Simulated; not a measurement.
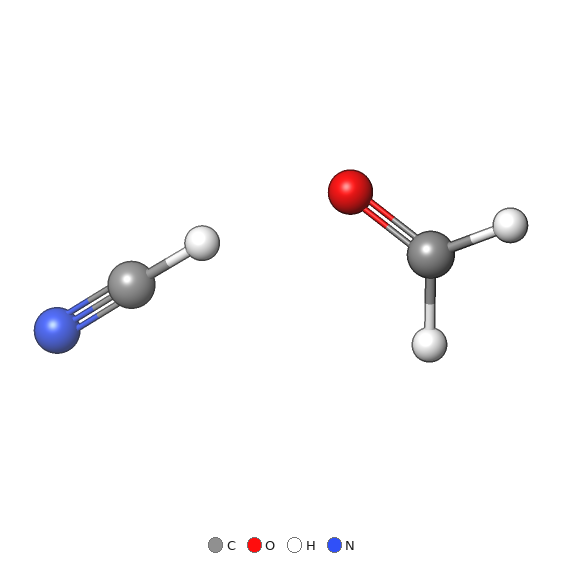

(Drawn from a calculation with the program.)

Ball-and-stick drawing of a structure. Multiple sticks mark multiple bonds (one Kekulé form).

Identify the structure.

The species is C₂H₃NO. As SMILES it reads `C#N.C=O`. Judged by distances it falls into 2 fragments: CH2O, CHN. It has no ring. Among its groups: aldehyde, nitrile. This geometry has Cs symmetry. All atoms lie on one plane. Coordination: 1 C trigonal planar; 1 C linear.

Timing: the PBE0-D4/def2-TZVP relaxation behind this (7 atoms in its input) took 53 s on 2 threads (processor not recorded). The program was a development build.
